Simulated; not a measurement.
**CH7AsSi (SMILES C[SiH2][AsH2]): density, localisation and related maps**

Input file:

```
crystal:
  periodic: [false, false, false]
  atoms:
    - {symbol: C, position_ang: [-0.992411, 0.746083, 1.572708]}
    - {symbol: As, position_ang: [-2.465310, 0.836702, -1.579584]}
    - {symbol: Si, position_ang: [-0.586131, 0.332880, -0.216496]}
    - {symbol: H, position_ang: [-1.191055, 1.822333, 1.690568]}
    - {symbol: H, position_ang: [-1.883488, 0.193550, 1.907381]}
    - {symbol: H, position_ang: [-0.153177, 0.479167, 2.233501]}
    - {symbol: H, position_ang: [0.636880, 1.073043, -0.658509]}
    - {symbol: H, position_ang: [-0.319480, -1.132195, -0.366390]}
    - {symbol: H, position_ang: [-2.191535, 2.336320, -1.503663]}
    - {symbol: H, position_ang: [-1.657584, 0.691631, -2.865006]}
basis:
  gaussian: {orbitals: def2-TZVPD}
hamiltonian: {xc: pbe0}
output: {forces: true, orbitals: {seedname: orbitals}}
```

Launched as:

```sh
dft run input.yaml --threads 2 --pin off --max-ram 4350MiB --events-out events.jsonl --progress --plain --runs-dir runs
```

Geometry: PBE0-D3(BJ)/def2-SVP.

Method: isolated molecule in a Gaussian basis; Kohn-Sham density functional theory, functional PBE0.

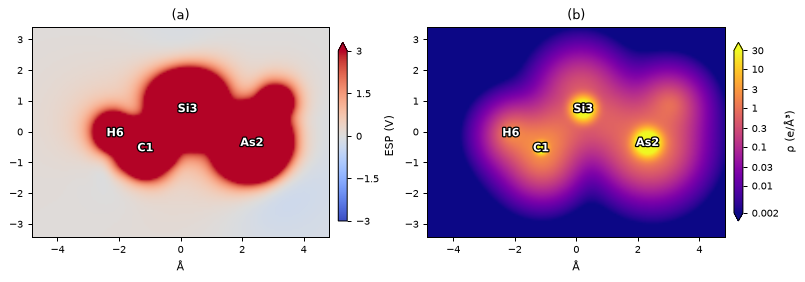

Figure 1. (a) molecular electrostatic potential; (b) electron density on the plane of atoms C1, Si3 and As2.

Question: What do the fields say about this system?

Answer: Atoms in the plane: C, As, Si and H. C–Si (1.88 Å): ρ is about 0.95 e/Å³ halfway. Si–As (2.38 Å): the density is about 0.64 e/Å³ at the midpoint. C–H (1.10 Å): ρ is about 1.9 e/Å³ halfway. In this plane, outside the dense part of the molecule, the potential is most negative (−0.3 V) near As2.

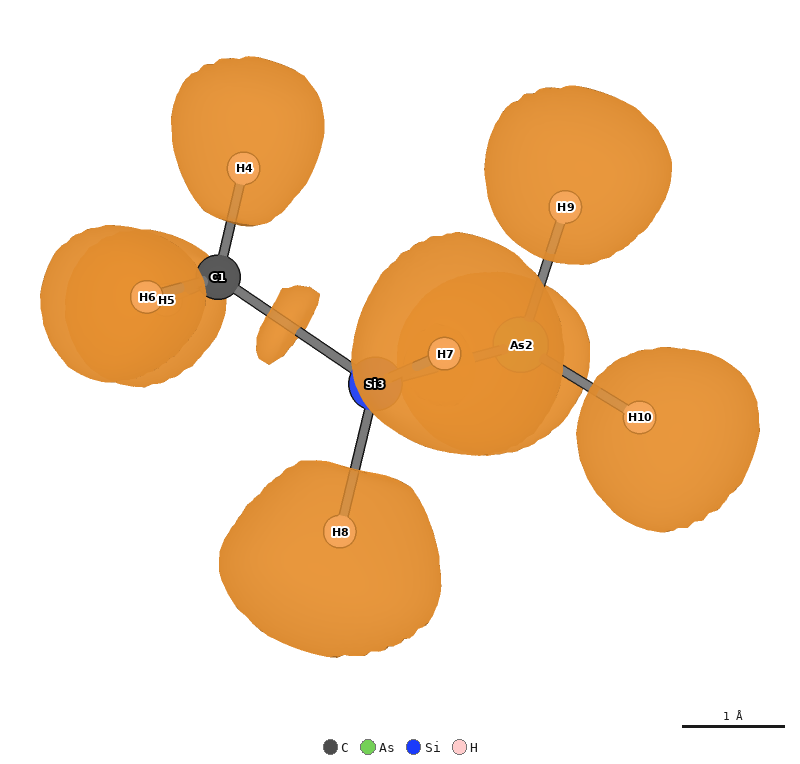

Figure 2. Isosurface of the electron localisation function at 0.9 (orange), seen at a tilt. Core shells and regions of very low density are left out.

Question: What do the ELF domains correspond to?

Answer: The ELF exceeds this value in one region between bonded As–Si atoms (shared pairs), one region between bonded C–Si atoms (shared pairs), seven regions around hydrogen nuclei and one lobe on As, pointing away from the bonds (lone pairs). Along the contacts the grid gives the following. C–Si (1.88 Å): the ELF peaks at about 0.95 between the atoms, as expected for a shared electron pair. Si–As (2.38 Å): the ELF peaks at about 0.95 between the atoms, as expected for a covalent bond.

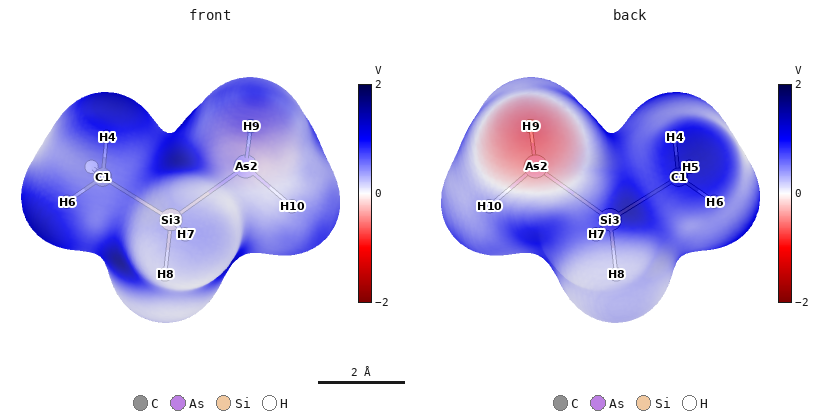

Figure 3. The molecular electrostatic potential painted on the density surface at 0.004 e/bohr³, seen from the front and from behind; red is negative and blue positive.

Question: Describe the electrostatic potential map.

Answer: The most negative region (about −0.6 V) lies over As2, the most positive (about +1.5 V) over Si3.

Question: What dipole moment does the calculation give?

Answer: Its dipole moment is 0.95 D.

The run behind this (10 atoms in its input) took 6.9 s (wall time) on 2 threads of Arm Neoverse V1. The host was shared, so the time is rough. The program was a development build.
